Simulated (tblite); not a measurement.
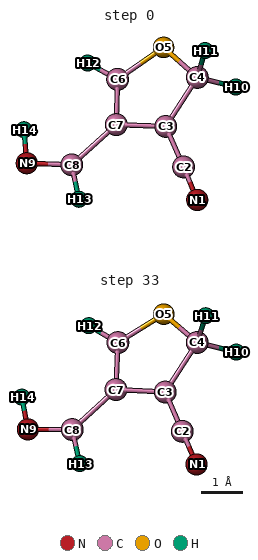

The structure of C6H5N2O (multiplicity 2) before (top) and after (bottom) a relaxation, at one scale.

A ball-and-stick model, seen at a tilt.

These are results of GFN2-xTB geometry optimisation, gas phase (tblite 0.8.0), not measurements. 

Q: What changed between the two?

A: The energy falls by 0.234 eV in 33 geometry steps. H14 moves most after the best rigid fit: 0.081 Å. By element the largest moves are H 0.081 Å, N 0.053 Å, O 0.053 Å, C 0.048 Å. Among the contacts that change: C2–C3 1.422 → 1.375 Å, O5–C6 1.383 → 1.339 Å, C4–O5 1.467 → 1.423 Å, C6–C7 1.334 → 1.378 Å. Bond angles that change, for instance: C4–O5–C6 103.5° → 108.3°, C8–N9–H14 112.3° → 115.5°, O5–C6–C7 116.7° → 113.6°.

Timing: the GFN2-xTB geometry optimisation behind this (14 atoms in its input) needed 0.65 s of wall time on one thread of AMD EPYC, with a peak memory of 0.18 GiB. The host was shared with other jobs, which can slow a run.
